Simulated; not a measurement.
**Pt: one candidate structure**

Aim: relax Pt from this start, F type (C2/c, No. 15), and see where it ends.

Program: an electronic-structure code. Level of theory: DFT PBE, scalar-relativistic, plane waves, PAW. These are calculated values, not measurements.

## Step 1: Starting point

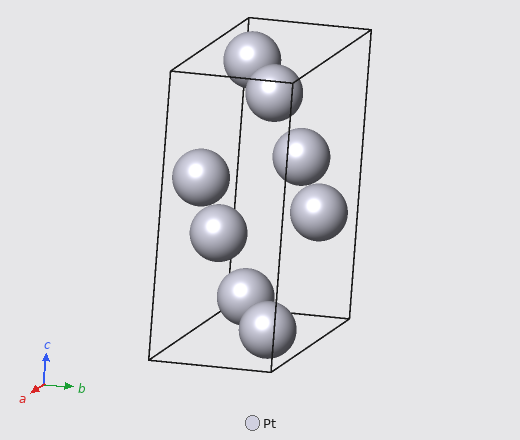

Start, viewed slightly off an axis; platinum light grey. The cell drawn here is the conventional one.

Structure file:

```
Pt
1.0
     2.87699   -1.71573    0.00000
     2.87699    1.71573    0.00000
    -1.60559    0.00000    7.44502
Pt
4
Cartesian
  4.3568 -0.6280 0.7423
  0.5944 -0.6280 2.9802
  -0.2084 0.6280 6.7027
  3.5540 0.6280 4.4648
```

## Step 2: Probe: one point at the start

The input, input.yaml:

```yaml
crystal:
  lattice:
    - [2.8769918185, -1.7157333027, 0.0]
    - [2.8769918185, 1.7157333027, 0.0]
    - [-1.6055915941, 0.0, 7.4450166572]
  atoms:
    - { symbol: Pt, position: [0.968, 0.602, 0.0997] }
    - { symbol: Pt, position: [0.398, 0.032, 0.4003] }
    - { symbol: Pt, position: [0.032, 0.398, 0.9003] }
    - { symbol: Pt, position: [0.602, 0.968, 0.5997] }
basis:
  ecutwfc: 420
kpoints:
  mp_grid: { grid: [6, 6, 4] }
hamiltonian:
  xc: pbe
scf:
  occupations: { method: gaussian, width: 0.1 }
  lower_state_search: "off"
output:
  forces: true
  stress: true
  eigenvalues: true
```

Log (excerpt; [...] marks lines left out):

```text
[...]
SCF converged after 8 iterations
Free energy (F): -50033.121901 eV
[...]
E sigma→0 (E₀):  -50033.112696 eV
Entropy (-TS):   -0.018411 eV (-4.603 meV/atom)
Fermi energy:    19.794802 eV
[...]
--- Forces (eV/Å), atoms counted from 1 ---
  atom   1  Pt     6.50255687    37.13540340   121.31168803
  atom   2  Pt    -6.50255687    37.13540340  -121.31168803
  atom   3  Pt    -6.50255687   -37.13540340  -121.31168803
  atom   4  Pt     6.50255687   -37.13540340   121.31168803
[...]
--- Stress (GPa, compression-positive) ---
        3.126639       0.000000      41.619215
        0.000000      74.671933       0.000000
       41.619225       0.000000     766.653059
  P = ⅓ Tr σ = 281.4839 GPa (2814.839 kbar)
--- Band table (eV; the first three rows and the last of 47) ---
[...]
```

It took 3.5 s on 1 thread of an x86-64 CPU, shared host; peak memory 0.56 GiB.

Read-out: pressure 281.5 GPa, largest force 127.03 eV/Å, gap on this mesh none (metal). With stress or forces this large, a rough relaxation on a coarse mesh goes ahead of the careful one.

## Step 3: Coarse relaxation

input.yaml: that of step 2 with these lines changed.

```diff
@@ -23 +23,6 @@
   eigenvalues: true
+relax:
+  adjacent_minimum: "off"
+  f_tol: 0.04
+  max_steps: 70
+  cell: { stress_tol: 0.4 }
```

Log:

```text
Warning: RAYON_NUM_THREADS=1 ignored (pool sized by the plan → 1); use --threads N
Engine: dft, x86_64-unknown-linux-gnu
Pseudopotentials: kind: paw
Pseudopotential: Pt, paw, valence charge 18, recommended cutoff 420 eV (normal), Pt.paw
Functional definition: PBE
  parameter kappa = 0.804
  parameter beta = 0.06672455060314922
  exchange = pbe_x(kappa = kappa, mu = beta*pi^2/3)
  correlation = pbe_c(beta = beta)
Crystal: 4 atoms, lattice volume = 73.499 Å³
Basis set: ecut = 420 eV, 1451 PW (Γ), exchange–correlation on 48×48×108 points (8 copies of the dense FFT grid, shifted against one another)
Bands: 44, of which v1, the nominal top of the filled ones, is band 36 counted from 1 (35 counted from 0)
Symmetry: 4 space group operations
Space group: C2/c (ITA 15), of the structure as read, at distance tolerance 4.2e-5 Å
k-points: 47 of 144
Non-local potential: Pt, projectors of the file, l = 0: 3, l = 1: 2, l = 2: 2, l = 3: 1
PAW form: soft (Blöchl's): semilocal exchange-correlation on the pseudo side does not see the compensation charge
PAW one-centre angular grid: Pt, 590 points (default); XC on 64 Gauss nodes
Initial density: superposition of atomic densities (neutral atoms: chi_scale 0, normalization atom), corrected by the library's trained network
Initial wavefunctions: pseudopotential atomic-orbital guess
Functional: x = pbe(κ = 0.804, μ = 0.2195149727645171), c = pbe(β = 0.06672455060314922)
SCF iter   1: F=—  HF=-50033.081245 eV  |F-HF|=—  |Δ(HF+E_count)|=         —  Δρ=2.76e-2  dr2=4.88e-1  ethr=1.77e-3  ⟨swp⟩=5.4  Hψ=9274  notcnv=0  defer=6
preconditioner: auto → Kerker (q_TF=auto, 2.719 Å⁻¹)  [metal: Δε(μ)=0.023 eV  Ē_g=10.361 eV  σ=0.100 eV  W_gap=0.13  n_scr=30 (ndim 8)  ℏωp=27.4 eV  f_vac=0.003  D(μ)=3.40/eV (n_scr^D=34)]
SCF iter   2: F=—  HF=-50033.166396 eV  |F-HF|=—  |Δ(HF+E_count)|=   8.52e-2  Δρ=1.55e-2  dr2=2.04e-1  ethr=6.78e-4  ⟨swp⟩=2.0  Hψ=2637  notcnv=0  defer=107
SCF iter   3: F=—  HF=-50033.122715 eV  |F-HF|=—  |Δ(HF+E_count)|=   4.37e-2  Δρ=2.55e-3  dr2=7.93e-3  ethr=2.83e-4  ⟨swp⟩=2.0  Hψ=3166  notcnv=0  defer=107
SCF iter   4: F=—  HF=-50033.121991 eV  |F-HF|=—  |Δ(HF+E_count)|=   7.24e-4  Δρ=9.97e-4  dr2=1.13e-3  ethr=1.10e-5  ⟨swp⟩=2.2  Hψ=2864  notcnv=0  defer=107
SCF iter   5: F=—  HF=-50033.121883 eV  |F-HF|=—  |Δ(HF+E_count)|=   1.07e-4  Δρ=2.96e-4  dr2=6.68e-5  ethr=1.58e-6  ⟨swp⟩=2.3  Hψ=2708  notcnv=0  defer=107
SCF iter   6: F=—  HF=-50033.121900 eV  |F-HF|=—  |Δ(HF+E_count)|=   1.73e-5  Δρ=6.47e-5  dr2=3.17e-6  ethr=9.28e-8  ⟨swp⟩=2.0  Hψ=2540  notcnv=0  defer=107
SCF iter   7: F=—  HF=-50033.121901 eV  |F-HF|=—  |Δ(HF+E_count)|=   8.67e-7  Δρ=2.08e-5  dr2=3.47e-7  ethr=4.40e-9  ⟨swp⟩=2.2  Hψ=2507  notcnv=0  defer=107
SCF iter   8: F=-50033.121901 eV  HF=-50033.121901 eV  |F-HF|=5.24e-10  |Δ(HF+E_count)|=   2.01e-8  Δρ=5.36e-6  dr2=1.85e-8  ethr=1.39e-10  ⟨swp⟩=9.1  Hψ=7970  notcnv=0
SCF 1 converged in 8 iterations: F = -50033.121901 eV  dr2 = 1.85e-8
relax step   1: F+E_penalty+E_count = -50033.12190132 eV  Δ(F+E_penalty+E_count) = +0.000e0 eV  max|allowed force component| = 1.213e2 eV/Å  Δτ_max = 0.0000 Å  P = +281.484 GPa  Ω = 73.499 Å³  (8 SCF iters, dr2 threshold 1.00e-7 eV, accepted)
[... from here on, the SCF cycles and remarks between the steps are left out ...]
relax step   2: F+E_penalty+E_count = -50082.89177015 eV  Δ(F+E_penalty+E_count) = -4.977e1 eV  max|allowed force component| = 1.762e1 eV/Å  Δτ_max = 0.1953 Å  P = +39.528 GPa  Ω = 75.995 Å³  energy of the carried Pulay correction = -4.357e-3 eV  (8 SCF iters, dr2 threshold 4.00e-7 eV, accepted)
relax step   3: F+E_penalty+E_count = -50085.91060346 eV  Δ(F+E_penalty+E_count) = -3.019e0 eV  max|allowed force component| = 1.114e1 eV/Å  Δτ_max = 0.1169 Å  P = +22.734 GPa  Ω = 75.111 Å³  energy of the carried Pulay correction = -2.829e-3 eV  (6 SCF iters, dr2 threshold 4.00e-7 eV, accepted)
relax step   4: F+E_penalty+E_count = -50088.79045162 eV  Δ(F+E_penalty+E_count) = -2.880e0 eV  max|allowed force component| = 4.053e0 eV/Å  Δτ_max = 0.1308 Å  P = +5.438 GPa  Ω = 73.951 Å³  energy of the carried Pulay correction = -7.992e-4 eV  (7 SCF iters, dr2 threshold 4.00e-7 eV, accepted)
relax step   5: F+E_penalty+E_count = -50090.16199525 eV  Δ(F+E_penalty+E_count) = -1.372e0 eV  max|allowed force component| = 4.199e-1 eV/Å  Δτ_max = 0.1341 Å  P = -2.509 GPa  Ω = 72.267 Å³  energy of the carried Pulay correction = +2.207e-3 eV  (7 SCF iters, dr2 threshold 4.00e-7 eV, accepted)
relax step   6: F+E_penalty+E_count = -50090.79348286 eV  Δ(F+E_penalty+E_count) = -6.315e-1 eV  max|allowed force component| = 6.022e-1 eV/Å  Δτ_max = 0.1263 Å  P = -4.206 GPa  Ω = 69.609 Å³  energy of the carried Pulay correction = +7.094e-3 eV  (6 SCF iters, dr2 threshold 4.00e-7 eV, accepted)
relax step   7: F+E_penalty+E_count = -50091.13403937 eV  Δ(F+E_penalty+E_count) = -3.406e-1 eV  max|allowed force component| = 3.302e-1 eV/Å  Δτ_max = 0.1128 Å  P = -2.536 GPa  Ω = 66.686 Å³  energy of the carried Pulay correction = +1.268e-2 eV  (6 SCF iters, dr2 threshold 4.00e-7 eV, accepted)
relax step   8: F+E_penalty+E_count = -50091.28176535 eV  Δ(F+E_penalty+E_count) = -1.477e-1 eV  max|allowed force component| = 5.533e-1 eV/Å  Δτ_max = 0.0925 Å  P = +0.792 GPa  Ω = 64.877 Å³  energy of the carried Pulay correction = +1.626e-2 eV  (6 SCF iters, dr2 threshold 4.00e-7 eV, accepted)
relax step   9: F+E_penalty+E_count = -50091.48593921 eV  Δ(F+E_penalty+E_count) = -2.042e-1 eV  max|allowed force component| = 3.808e-1 eV/Å  Δτ_max = 0.0897 Å  P = +3.595 GPa  Ω = 63.236 Å³  energy of the carried Pulay correction = +1.959e-2 eV  (6 SCF iters, dr2 threshold 4.00e-7 eV, accepted)
relax step  10: F+E_penalty+E_count = -50091.63805702 eV  Δ(F+E_penalty+E_count) = -1.521e-1 eV  max|allowed force component| = 4.841e-1 eV/Å  Δτ_max = 0.0774 Å  P = +7.803 GPa  Ω = 61.489 Å³  energy of the carried Pulay correction = +2.322e-2 eV  (6 SCF iters, dr2 threshold 4.00e-7 eV, accepted)
relax step  11: F+E_penalty+E_count = -50091.75012800 eV  Δ(F+E_penalty+E_count) = -1.121e-1 eV  max|allowed force component| = 2.500e-1 eV/Å  Δτ_max = 0.2000 Å  P = -0.949 GPa  Ω = 62.506 Å³  energy of the carried Pulay correction = +2.110e-2 eV  (6 SCF iters, dr2 threshold 4.00e-7 eV, accepted)
relax step  12: F+E_penalty+E_count = -50091.89158694 eV  Δ(F+E_penalty+E_count) = -1.415e-1 eV  max|allowed force component| = 6.450e-1 eV/Å  Δτ_max = 0.1942 Å  P = -3.537 GPa  Ω = 62.752 Å³  energy of the carried Pulay correction = +2.059e-2 eV  (6 SCF iters, dr2 threshold 4.00e-7 eV, accepted)
relax step  13: F+E_penalty+E_count = -50092.00891597 eV  Δ(F+E_penalty+E_count) = -1.173e-1 eV  max|allowed force component| = 4.695e-1 eV/Å  Δτ_max = 0.1916 Å  P = -1.935 GPa  Ω = 62.033 Å³  energy of the carried Pulay correction = +2.208e-2 eV  (6 SCF iters, dr2 threshold 4.00e-7 eV, accepted)
relax step  14: F+E_penalty+E_count = -50092.11730361 eV  Δ(F+E_penalty+E_count) = -1.084e-1 eV  max|allowed force component| = 9.407e-2 eV/Å  Δτ_max = 0.0844 Å  P = +1.561 GPa  Ω = 61.546 Å³  energy of the carried Pulay correction = +2.310e-2 eV  (6 SCF iters, dr2 threshold 4.00e-7 eV, accepted)
relax step  15: F+E_penalty+E_count = -50092.12700152 eV  Δ(F+E_penalty+E_count) = -9.698e-3 eV  max|allowed force component| = 1.178e-2 eV/Å  Δτ_max = 0.0116 Å  P = +0.153 GPa  Ω = 61.681 Å³  energy of the carried Pulay correction = +2.282e-2 eV  (6 SCF iters, dr2 threshold 4.00e-7 eV, accepted)
relax step  16: F+E_penalty+E_count = -50092.12845073 eV  Δ(F+E_penalty+E_count) = -1.449e-3 eV  max|allowed force component| = 1.689e-3 eV/Å  Δτ_max = 0.0043 Å  P = +0.171 GPa  Ω = 61.666 Å³  energy of the carried Pulay correction = +2.285e-2 eV  (6 SCF iters, dr2 threshold 4.00e-7 eV, accepted)
relax step  17: F+E_penalty+E_count = -50092.09124256 eV  Δ(F+E_penalty+E_count) = +3.721e-2 eV  max|allowed force component| = 5.252e-2 eV/Å  Δτ_max = 0.0129 Å  P = +1.241 GPa  Ω = 61.532 Å³  energy of the carried Pulay correction = +2.313e-2 eV  (6 SCF iters, dr2 threshold 4.00e-7 eV, rejected (line search))
relax step  18: F+E_penalty+E_count = -50092.12919775 eV  Δ(F+E_penalty+E_count) = -7.470e-4 eV  max|allowed force component| = 4.817e-3 eV/Å  Δτ_max = 0.0023 Å  P = -0.328 GPa  Ω = 61.786 Å³  energy of the carried Pulay correction = +2.260e-2 eV  (7 SCF iters, accepted)
relax step  19: F+E_penalty+E_count = -50092.12991279 eV  Δ(F+E_penalty+E_count) = -7.150e-4 eV  max|allowed force component| = 5.812e-4 eV/Å  Δτ_max = 0.0018 Å  P = +0.378 GPa  Ω = 61.689 Å³  energy of the carried Pulay correction = +2.280e-2 eV  (6 SCF iters, dr2 threshold 4.00e-7 eV, accepted)
relax step  20: F+E_penalty+E_count = -50092.13057176 eV  Δ(F+E_penalty+E_count) = -6.590e-4 eV  max|allowed force component| = 1.067e-4 eV/Å  Δτ_max = 0.0002 Å  P = -0.251 GPa  Ω = 61.741 Å³  energy of the carried Pulay correction = +2.269e-2 eV  (6 SCF iters, dr2 threshold 4.00e-7 eV, accepted)
relax step  21: F+E_penalty+E_count = -50092.13089863 eV  Δ(F+E_penalty+E_count) = -3.269e-4 eV  max|allowed force component| = 2.336e-4 eV/Å  Δτ_max = 0.0001 Å  P = +0.018 GPa  Ω = 61.722 Å³  energy of the carried Pulay correction = +2.274e-2 eV  (6 SCF iters, dr2 threshold 4.00e-7 eV, accepted)
relax step  22: F+E_penalty+E_count = -50092.24273951 eV  Δ(F+E_penalty+E_count) = -1.118e-1 eV  max|allowed force component| = 2.326e-4 eV/Å  Δτ_max = 0.0000 Å  P = +2.553 GPa  Ω = 61.722 Å³  stress off target by 7.99e0 GPa  SCF on the basis re-selected at this cell (its energy is not comparable with the rows above)  (6 SCF iters)
relax step  23: F+E_penalty+E_count = -50092.29507545 eV  Δ(F+E_penalty+E_count) = -5.234e-2 eV  max|allowed force component| = 3.729e-3 eV/Å  Δτ_max = 0.0005 Å  P = +0.495 GPa  Ω = 62.148 Å³  energy of the carried Pulay correction = -2.214e-4 eV  (6 SCF iters, dr2 threshold 4.00e-7 eV, accepted)
relax step  24: F+E_penalty+E_count = -50092.29954381 eV  Δ(F+E_penalty+E_count) = -4.468e-3 eV  max|allowed force component| = 1.676e-4 eV/Å  Δτ_max = 0.0004 Å  P = +0.053 GPa  Ω = 62.259 Å³  energy of the carried Pulay correction = -2.826e-4 eV  (6 SCF iters, dr2 threshold 4.00e-7 eV, accepted)
relax step  25: F+E_penalty+E_count = -50092.29632932 eV  Δ(F+E_penalty+E_count) = +3.214e-3 eV  max|allowed force component| = 6.845e-4 eV/Å  Δτ_max = 0.0002 Å  P = -1.452 GPa  Ω = 62.613 Å³  energy of the carried Pulay correction = -4.510e-4 eV  (6 SCF iters, dr2 threshold 4.00e-7 eV, rejected (line search))
relax step  26: F+E_penalty+E_count = -50092.30068085 eV  Δ(F+E_penalty+E_count) = -1.137e-3 eV  max|allowed force component| = 4.994e-4 eV/Å  Δτ_max = 0.0001 Å  P = +0.269 GPa  Ω = 62.191 Å³  energy of the carried Pulay correction = -2.501e-4 eV  (6 SCF iters, accepted)
relax step  27: F+E_penalty+E_count = -50092.30089782 eV  Δ(F+E_penalty+E_count) = -2.170e-4 eV  max|allowed force component| = 8.276e-5 eV/Å  Δτ_max = 0.0000 Å  P = +0.010 GPa  Ω = 62.252 Å³  energy of the carried Pulay correction = -2.808e-4 eV  (6 SCF iters, dr2 threshold 4.00e-7 eV, accepted)
relax step  28: F+E_penalty+E_count = -50092.30104241 eV  Δ(F+E_penalty+E_count) = -1.446e-4 eV  max|allowed force component| = 8.277e-5 eV/Å  Δτ_max = 0.0000 Å  P = +0.008 GPa  Ω = 62.252 Å³  stress off target by 4.12e-2 GPa  SCF on the basis re-selected at this cell (its energy is not comparable with the rows above)  (8 SCF iters)
basis re-selected at this cell: Δ(F+E_penalty+E_count) = -1.446e-4 eV, ΔP = -0.002 GPa vs the last step (what re-selecting the basis moved, of the pressure what is left beyond the Pulay correction that the steps carried, after the strain that the cell walked since its last selection, with what the two solves' SCF thresholds leave and, on support functions, any second-order correction that the steps lacked; it is no measure of the basis error at this ecutwfc). The dense FFT grid was sized anew with the basis: this SCF ran on 20×20×72 points, the steps before it on 20×20×64, so part of this shift can come from that change (see relax.cell in the input reference). This SCF's stress stands 4.12e-2 GPa from its target on what of the cell is left free (relax.cell.stress_tol is 4.00e-1 GPa) and its largest allowed force component is 8.28e-5 eV/Å (relax.f_tol is 4.00e-2 eV/Å): within both
SCF converged after 8 iterations
Free energy (F): -50092.301042 eV
Harris-Foulkes:  -50092.301042 eV  (|F-HF|=7.28e-12)
Internal energy: -50092.273299 eV  (E = F + TS)
E sigma→0 (E₀):  -50092.287171 eV
Entropy (-TS):   -0.027743 eV (-6.936 meV/atom)
Fermi energy:    22.421015 eV
--- Per-component energies (eV) ---
  E_band       = -573.643527
  E_kinetic    = 2548.036238
  E_local      = -6009.354922  (includes V_loc(G=0)·N_el)
  E_nonlocal   = 798.640511
  E_hartree    = 2226.411308
  E_xc         = -1046.716311
  E_vxc        = -1210.837902  (∫ρ·V_xc dr)
  E_paw        = -37815.388420  (= ΣΔE_a)
  E_vpaw       = -1152.950889  (= ΣTr[D̂ρ^β])
  E_aug_tail   = 0.000822  (compensation charges beyond the density's cutoff)
  E_ewald      = -10793.902526
  E_smearing   = -0.027743  (= −TS)
  E_closure    = 0.000000  (closes the sum)
  Σ components = -50092.301042   (vs F -50092.301042, Δ=0.00e0)
--- Forces (eV/Å), atoms counted from 1 ---
  atom   1  Pt    -0.00000286     0.00000191    -0.00008277
  atom   2  Pt     0.00000286     0.00000191     0.00008277
  atom   3  Pt     0.00000286    -0.00000191     0.00008277
  atom   4  Pt    -0.00000286    -0.00000191    -0.00008277
  max |Σ_I F_I| component: 4.24e-22 eV/Å
--- Stress (GPa, compression-positive) ---
        0.027305       0.000000      -0.025045
        0.000000       0.000918       0.000000
       -0.025045       0.000000      -0.003991
  P = ⅓ Tr σ = 0.0081 GPa (0.081 kbar)
--- Band table (eV; the first three rows and the last of 47) ---
  k-point 0: bands = ["-75.9840", "-75.9710", "-75.9710", "-75.9581", "-30.3757", "-30.1789", "-30.1788", "-30.0674", "-30.0457", "-30.0385", "-30.0385", "-30.0195", "-30.0195", "-30.0096", "-29.9939", "-29.9769", "12.5551", "14.4845", "14.4846", "15.3624", "18.4351", "18.4351", "18.6639", "18.7599", "18.7853", "18.8760", "18.8892", "19.1350", "19.1350", "19.1638", "19.1638", "20.8331", "20.9048", "21.1052", "21.1052", "21.1224", "21.1224", "21.9229", "22.3876", "22.4461", "27.7823", "35.2094", "35.2095", "36.8408"]
[... 3 lines left out ...]
--- Relaxed structure (26 steps of the walk, 24 accepted, 2 SCFs on fresh bases) ---
  F+E_penalty+E_count = -50092.30104241 eV   max|allowed force component| = 8.277e-5 eV/Å   (the final SCF, on the basis selected at the relaxed cell)
  cell:  # Å, volume = 62.2523 Å³
    - [2.3978831424441918, -1.3914708741207593, -0.2775800438985265]
    - [2.3978831424441918, 1.3914708741207593, -0.27758004389852625]
    - [-2.0565262054718367, 4.711322423076591e-16, 9.566807648099]
  atoms:
    - { symbol: Pt, position: [1.2500002971241007, 0.24999966387376515, 0.1250003498124164] }
    - { symbol: Pt, position: [0.7500003361262347, -0.250000297124101, 0.3749996501875836] }
    - { symbol: Pt, position: [-0.2500002971241008, 0.7500003361262346, 0.8749996501875837] }
    - { symbol: Pt, position: [0.2499996638737655, 1.2500002971241009, 0.6250003498124165] }
```

Wall time 93 s (1 thread of an x86-64 CPU, shared host); peak memory 0.59 GiB.

The steps of the relaxation:

```
step  energy from step 1 (eV/cell)  largest force component (eV/Å)  pressure (GPa)  volume (Å³)
   1                        0.0000                        121.3117          281.48        73.50
   2                      -49.7699                         17.6225           39.53        76.00
   3                      -52.7887                         11.1414           22.73        75.11
   4                      -55.6686                          4.0531            5.44        73.95
   5                      -57.0401                          0.4199           -2.51        72.27
   6                      -57.6716                          0.6022           -4.21        69.61
   7                      -58.0121                          0.3302           -2.54        66.69
   8                      -58.1599                          0.5533            0.79        64.88
   9                      -58.3640                          0.3808            3.59        63.24
  10                      -58.5162                          0.4841            7.80        61.49
  11                      -58.6282                          0.2500           -0.95        62.51
  12                      -58.7697                          0.6450           -3.54        62.75
  13                      -58.8870                          0.4695           -1.93        62.03
  14                      -58.9954                          0.0941            1.56        61.55
  15                      -59.0051                          0.0118            0.15        61.68
  16                      -59.0065                          0.0017            0.17        61.67
  17                      -58.9693                          0.0525            1.24        61.53
  18                      -59.0073                          0.0048           -0.33        61.79
  19                      -59.0080                          0.0006            0.38        61.69
  20                      -59.0087                          0.0001           -0.25        61.74
  21                      -59.0090                          0.0002            0.02        61.72
  22                      -59.1208                          0.0002            2.55        61.72
  23                      -59.1732                          0.0037            0.50        62.15
  24                      -59.1776                          0.0002            0.05        62.26
  25                      -59.1744                          0.0007           -1.45        62.61
  26                      -59.1788                          0.0005            0.27        62.19
  27                      -59.1790                          0.0001            0.01        62.25
  28                      -59.1791                          0.0001            0.01        62.25
```

Step 1 is the start. Steps 22, 28 each repeat the geometry before them on a plane-wave basis chosen anew, so the energy can jump there without any move. The walk judges its steps with a correction for the finite basis (Pulay term) that this column leaves out, so accepted steps can climb here and lower ones be refused.

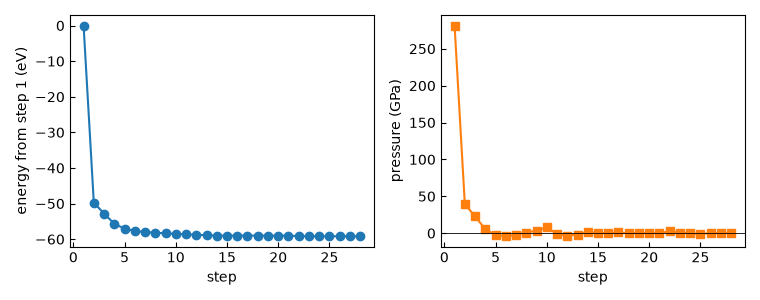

Energy and pressure along the relaxation.

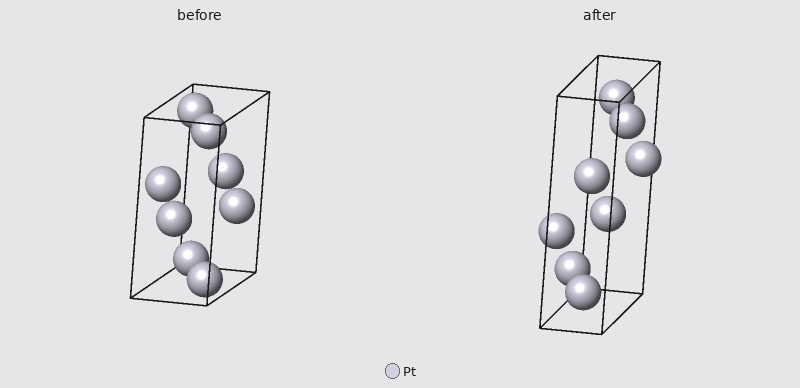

Before and after, at one scale.

Lengths and angles in the start's conventional setting:

|  | before | after | change |
| --- | --- | --- | --- |
| a (Å) | 5.754 | 4.828 | -16.1 % |
| b (Å) | 3.431 | 2.783 | -18.9 % |
| c (Å) | 7.616 | 9.785 | +28.5 % |
| β (°) | 102.17 | 108.74 | +6.4 % |
| volume (Å³/atom) | 18.37 | 15.56 | -15.3 % |
| shortest distance (Å) | 1.556 | 2.783 | +78.8 % |
| space group (0.01 Å) | C2/c | C2/m | changed |

[end of part 1 of 2]
